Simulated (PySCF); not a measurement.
# C4H12BN: a tour of settings

Which settings matter for C4H12BN (`[BH3-][N@@H+](C)C1CC1`)?

Computed with PySCF 2.14.0, with density-fitted response routines of our own, on a single molecule in the gas phase. Atoms are numbered from 0 throughout.

## (1) The molecule as given

18 atoms, charge 0, multiplicity 1; geometry from: GFN2-xTB.

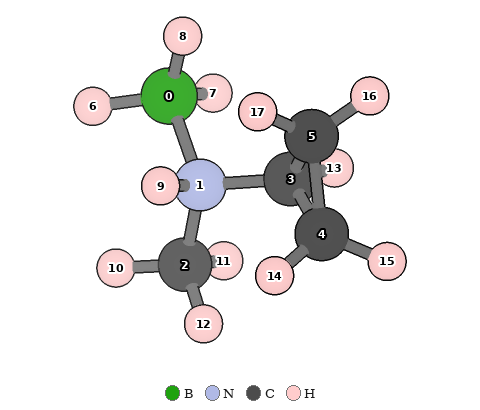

As it starts; boron green, nitrogen light blue, carbon dark grey, hydrogen pink, atoms numbered.

## (2) Indirect couplings: X3LYP/6-31G*

What the job is given:

```
{"job": {"kind": "j", "xc": "X3LYP", "basis": "6-31G*"}, "charge": 0, "multiplicity": 1}
B     -1.284782     1.507122    -0.215477
N     -0.566952     0.103803     0.267847
C     -1.483762    -1.029090     0.182142
C      0.654151    -0.149185    -0.460040
C      1.704980    -1.043192     0.130305
C      1.939729     0.436393     0.023439
H     -2.220525     1.649020     0.510491
H     -1.597220     1.348164    -1.353973
H     -0.460998     2.356128    -0.073109
H     -0.336562     0.271604     1.243578
H     -2.371948    -0.816296     0.771931
H     -1.787634    -1.152220    -0.855651
H     -1.018729    -1.954166     0.533669
H      0.475299    -0.185636    -1.526725
H      1.532020    -1.455658     1.113974
H      2.250206    -1.705435    -0.524040
H      2.643349     0.800291    -0.708357
H      1.920617     1.024671     0.928341
```

Method: X3LYP/6-31G* indirect spin-spin coupling, non-relativistic, gas phase.

Started as:

```console
> OMP_NUM_THREADS=1 python probes_run.py task.json out
```

The driver reads the jobs from task.json and runs them one after another.

What it wrote:

```text
coarse grid: 13936 points
cycle   1  E = -239.0522114821  dE =  6.296e-01  |g| = 4.613e-01  |ddm| = 3.525e+00
cycle   2  E = -239.0670022851  dE = -1.479e-02  |g| = 4.332e-01  |ddm| = 9.861e-01
cycle   3  E = -239.1189673293  dE = -5.197e-02  |g| = 6.255e-02  |ddm| = 4.527e-01
cycle   4  E = -239.1196968041  dE = -7.295e-04  |g| = 2.755e-02  |ddm| = 7.810e-02
cycle   5  E = -239.1198756870  dE = -1.789e-04  |g| = 5.423e-03  |ddm| = 3.015e-02
cycle   6  E = -239.1198822405  dE = -6.554e-06  |g| = 1.923e-03  |ddm| = 7.234e-03
final grid: 131496 points
cycle   7  E = -239.0750388842  dE = -3.459e-05  |g| = 8.038e-03  |ddm| = 2.380e-02
cycle   8  E = -239.0750323678  dE =  6.516e-06  |g| = 9.607e-03  |ddm| = 1.724e-02
cycle   9  E = -239.0750557827  dE = -2.341e-05  |g| = 8.039e-04  |ddm| = 9.631e-03
cycle  10  E = -239.0750559176  dE = -1.349e-07  |g| = 2.208e-04  |ddm| = 7.870e-04
cycle  11  E = -239.0750559277  dE = -1.016e-08  |g| = 3.800e-05  |ddm| = 1.883e-04
cycle  12  E = -239.0750559280  dE = -3.201e-10  |g| = 1.457e-05  |ddm| = 5.158e-05
converged SCF energy = -239.0750559280

Indirect spin-spin couplings (Hz)
  i      j    bonds     total        FC       PSO       DSO        SD
  0 B    1 N    1     -6.929    -6.405    -0.074    -0.102    -0.349
  0 B    2 C    2     -1.375    -1.282    -0.067    -0.014    -0.012
  0 B    3 C    2     -1.285    -1.210    -0.090     0.030    -0.016
  0 B    4 C    3      2.233     2.312     0.013    -0.097     0.004
  0 B    5 C    3      0.714     0.725     0.000    -0.015     0.003
  0 B    6 H    1    118.981   118.658    -0.672     0.787     0.208
  0 B    7 H    1    119.065   118.769    -0.732     0.813     0.215
  0 B    8 H    1    120.504   120.183    -0.704     0.806     0.219
  0 B    9 H    2     -2.551    -2.505     0.012    -0.129     0.072
  0 B   10 H    3      1.000     1.026    -0.048     0.036    -0.014
  0 B   11 H    3      1.595     1.633    -0.044     0.020    -0.013
  0 B   12 H    3      3.996     4.226     0.352    -0.599     0.018
  0 B   13 H    3      1.791     1.777    -0.057     0.080    -0.009
  0 B   14 H    4     -0.251    -0.141     0.215    -0.337     0.013
  1 N    2 C    1    -12.057   -11.221    -0.091    -0.095    -0.649
  1 N    3 C    1    -15.088   -14.596     0.177    -0.124    -0.545
  1 N    4 C    2      0.769     0.665     0.092     0.001     0.010
  1 N    5 C    2      0.017    -0.084     0.082    -0.000     0.019
  1 N    6 H    2     -1.535    -1.494     0.018    -0.055    -0.004
  1 N    7 H    2     -0.035     0.043     0.005    -0.056    -0.027
  1 N    8 H    2     -1.107    -1.066     0.023    -0.059    -0.004
  1 N    9 H    1    -75.289   -73.064    -1.754    -0.513     0.042
  1 N   10 H    2     -0.448    -0.370    -0.121     0.034     0.009
  1 N   11 H    2     -0.077     0.040    -0.132     0.021    -0.006
  1 N   12 H    2      0.741     0.768    -0.092     0.051     0.014
  1 N   13 H    2     -2.741    -2.636    -0.111     0.015    -0.009
  1 N   14 H    3     -1.975    -2.011     0.031    -0.039     0.044
  1 N   15 H    3     -0.591    -0.666    -0.075     0.159    -0.009
  1 N   16 H    3     -1.430    -1.500    -0.078     0.153    -0.005
  1 N   17 H    3     -2.128    -2.117     0.001    -0.049     0.038
  2 C    3 C    2     -1.423    -1.274    -0.169     0.019         -
  2 C    4 C    3      1.515     1.554    -0.033    -0.006         -
  2 C    5 C    3      3.359     3.484    -0.042    -0.083         -
  2 C    6 H    3      2.791     2.772    -0.011     0.030         -
  2 C    7 H    3      3.219     3.213    -0.016     0.021         -
  2 C    8 H    3      8.357     8.510     0.217    -0.370         -
  2 C    9 H    2     -2.130    -2.072     0.224    -0.282         -
  2 C   10 H    1    153.600   152.413     0.426     0.760         -
  2 C   11 H    1    156.485   155.336     0.356     0.793         -
  2 C   12 H    1    146.218   144.896     0.521     0.800         -
  2 C   13 H    3      1.092     1.098     0.019    -0.025         -
  2 C   16 H    4      0.666     0.800     0.231    -0.364         -
  2 C   17 H    4     -0.512    -0.399     0.161    -0.275         -
  3 C    4 C    1     24.566    25.066    -0.732     0.232         -
  3 C    5 C    1     28.977    29.625    -0.880     0.233         -
  3 C    6 H    3      7.529     7.672     0.151    -0.295         -
  3 C    7 H    3      3.466     3.447    -0.113     0.132         -
  3 C    8 H    3      1.588     1.554    -0.133     0.167         -
  3 C    9 H    2     -1.988    -2.047     0.178    -0.119         -
  3 C   10 H    3      8.949     9.171     0.239    -0.461         -
  3 C   11 H    3      1.902     1.911    -0.122     0.113         -
  3 C   12 H    3      1.856     1.858    -0.120     0.117         -
  3 C   13 H    1    187.242   186.062    -0.070     1.250         -
  3 C   14 H    2     -2.254    -2.235     0.188    -0.207         -
  3 C   15 H    2     -1.210    -1.229     0.239    -0.220         -
  3 C   16 H    2     -1.562    -1.539     0.195    -0.218         -
  3 C   17 H    2     -2.984    -2.926     0.152    -0.209         -
  4 C    5 C    1     22.977    23.146    -0.352     0.184         -
  4 C    6 H    4      2.079     2.174     0.184    -0.279         -
  4 C    7 H    4     -0.169    -0.070     0.158    -0.256         -
  4 C    8 H    4      0.763     0.845     0.145    -0.227         -
  4 C    9 H    3      0.816     0.710     0.036     0.069         -
  4 C   13 H    2     -0.117    -0.056     0.220    -0.280         -
  4 C   14 H    1    169.418   167.791     0.696     0.931         -
  4 C   15 H    1    172.235   170.748     0.611     0.876         -
  4 C   16 H    2     -2.537    -2.533     0.344    -0.348         -
  4 C   17 H    2     -2.206    -2.171     0.285    -0.320         -
  5 C    6 H    4      0.215     0.289     0.130    -0.204         -
  5 C    8 H    4      1.117     1.055    -0.127     0.189         -
  5 C    9 H    3      1.691     1.581    -0.050     0.160         -
  5 C   10 H    4      1.266     1.391     0.226    -0.351         -
  5 C   11 H    4     -0.232    -0.097     0.184    -0.319         -
  5 C   13 H    2     -1.896    -1.820     0.197    -0.274         -
  5 C   14 H    2     -2.432    -2.412     0.288    -0.308         -
  5 C   15 H    2     -2.657    -2.666     0.355    -0.346         -
  5 C   16 H    1    175.083   173.680     0.533     0.870         -
  5 C   17 H    1    173.171   171.683     0.570     0.918         -
  6 H    7 H    2     -9.710    -8.893     0.412    -1.229         -
  6 H    8 H    2     -9.957    -9.133     0.401    -1.225         -
  6 H    9 H    3      1.498     1.541    -0.346     0.303         -
  6 H   10 H    4      0.330    -0.142    -0.906     1.378         -
  6 H   11 H    4     -0.343    -0.085     0.172    -0.430         -
  6 H   13 H    4     -0.487     0.012     0.673    -1.172         -
  6 H   14 H    5     -0.423    -0.154     0.484    -0.754         -
  6 H   15 H    5     -0.258     0.170     0.753    -1.180         -
  6 H   16 H    5     -0.442    -0.026     0.602    -1.018         -
  7 H    8 H    2    -10.006    -9.203     0.374    -1.177         -
  7 H    9 H    3      3.758     4.733     1.432    -2.406         -
  7 H   10 H    4     -0.254    -0.014     0.130    -0.369         -
  7 H   11 H    4      0.243    -0.196    -0.880     1.319         -
  7 H   12 H    4     -0.414     0.170     0.881    -1.465         -
  7 H   13 H    4      0.337    -0.139    -0.954     1.430         -
  7 H   14 H    5     -0.177     0.231     0.719    -1.127         -
  7 H   15 H    5     -0.206     0.103     0.539    -0.848         -
  7 H   16 H    5     -0.162     0.056     0.249    -0.467         -
  7 H   17 H    5     -0.346    -0.011     0.424    -0.759         -
  8 H    9 H    3      1.392     1.451    -0.325     0.265         -
  8 H   11 H    4     -0.551    -0.037     0.687    -1.201         -
  8 H   12 H    4      2.676     3.259     1.013    -1.596         -
  8 H   14 H    5     -0.311    -0.014     0.519    -0.815         -
  8 H   17 H    5      0.589     0.198    -0.743     1.134         -
  9 H   10 H    3      2.480     2.787    -0.050    -0.257         -
  9 H   11 H    3     12.128    13.462     2.151    -3.485         -
  9 H   12 H    3      1.667     2.089     0.124    -0.546         -
  9 H   13 H    3     10.250    11.533     2.156    -3.438         -
  9 H   14 H    4      0.240    -0.243    -1.134     1.616         -
  9 H   15 H    4     -0.944    -0.247     1.069    -1.767         -
  9 H   16 H    4     -0.900    -0.256     0.954    -1.597         -
  9 H   17 H    4      0.350    -0.385    -1.462     2.197         -
 10 H   11 H    2    -17.352   -16.199     1.184    -2.337         -
 10 H   12 H    2    -12.894   -11.684     1.272    -2.482         -
 10 H   13 H    4     -0.870    -0.185     1.009    -1.694         -
 10 H   14 H    5     -0.213     0.080     0.351    -0.643         -
 10 H   15 H    5     -0.543    -0.007     0.802    -1.338         -
 10 H   16 H    5     -0.184     0.334     0.904    -1.422         -
 10 H   17 H    5     -0.473    -0.127     0.580    -0.925         -
 11 H   12 H    2    -13.836   -12.695     1.190    -2.331         -
 11 H   13 H    4      0.316    -0.098    -0.982     1.395         -
 11 H   14 H    5     -0.356     0.052     0.487    -0.895         -
 11 H   15 H    5     -0.259     0.002     0.260    -0.521         -
 11 H   16 H    5     -0.444    -0.056     0.660    -1.049         -
 11 H   17 H    5     -0.356     0.147     0.854    -1.357         -
 12 H   13 H    4     -0.266     0.107     0.281    -0.654         -
 12 H   14 H    5      0.590    -0.007    -1.100     1.697         -
 12 H   16 H    5     -0.299     0.151     0.825    -1.276         -
 12 H   17 H    5     -0.269     0.046     0.481    -0.796         -
 13 H   14 H    3      2.583     3.659     1.584    -2.660         -
 13 H   15 H    3      6.359     6.559     0.009    -0.210         -
 13 H   16 H    3      7.565     7.755    -0.035    -0.155         -
 13 H   17 H    3      2.238     3.320     1.560    -2.643         -
 14 H   15 H    2     -9.524    -8.353     1.600    -2.771         -
 14 H   16 H    3      5.188     6.293     1.620    -2.725         -
 14 H   17 H    3     10.405    10.623     0.013    -0.232         -
 15 H   16 H    3      9.533     9.818     0.160    -0.445         -
 15 H   17 H    3      5.127     6.233     1.626    -2.732         -
 16 H   17 H    2    -10.397    -9.199     1.588    -2.786         -
```

Wall time 17 s (1 thread of Arm Neoverse V1, shared host); peak memory 0.57 GiB.

The basis is not made for couplings: without tight functions at the nuclei these values are rough.

A choice of the couplings up to four bonds, sorted by the number of bonds, with means over like pairs; isotopes 11B, 13C, 1H, 15N:

```csv
pair,bonds,J (Hz),Fermi contact (Hz),dihedral (°)
C3–H13,1,187.2,186.1,–
C5–H16,1,175.1,173.7,–
C5–H17,1,173.2,171.7,–
C4–H15,1,172.2,170.7,–
C4–H14,1,169.4,167.8,–
C2–H10,1,152.1,150.9,–
B0–H6,1,119.5,119.2,–
N1–H9,1,-75.3,-73.1,–
C3–C5,1,29.0,29.6,–
H10–H11,2,-14.7,-13.5,–
H16–H17,2,-10.4,-9.2,–
H6–H7,2,-9.9,-9.1,–
H14–H15,2,-9.5,-8.4,–
C3–H17,2,-3.0,-2.9,–
N1–H13,2,-2.7,-2.6,–
C5–H15,2,-2.7,-2.7,–
B0–H9,2,-2.6,-2.5,–
C4–H16,2,-2.5,-2.5,–
H14–H17,3,10.4,10.6,0
H9–H13,3,10.2,11.5,-171
H15–H16,3,9.5,9.8,0
H13–H16,3,7.6,7.8,0
H13–H15,3,6.4,6.6,0
H9–H10,3,5.4,6.1,–
H14–H16,3,5.2,6.3,144
H15–H17,3,5.1,6.2,-144
C2–H6,3,4.8,4.8,–
```

The spin-dipole term was solved for some atoms only; pairs without it lack that part.

Quadrupole couplings from the field gradients of the same density:

```csv
atom,isotope,eQq/h (MHz),η
N1,14N,-2.876,0.09
B0,11B,2.402,0.03
```

(Continued in part 2 of 3.)
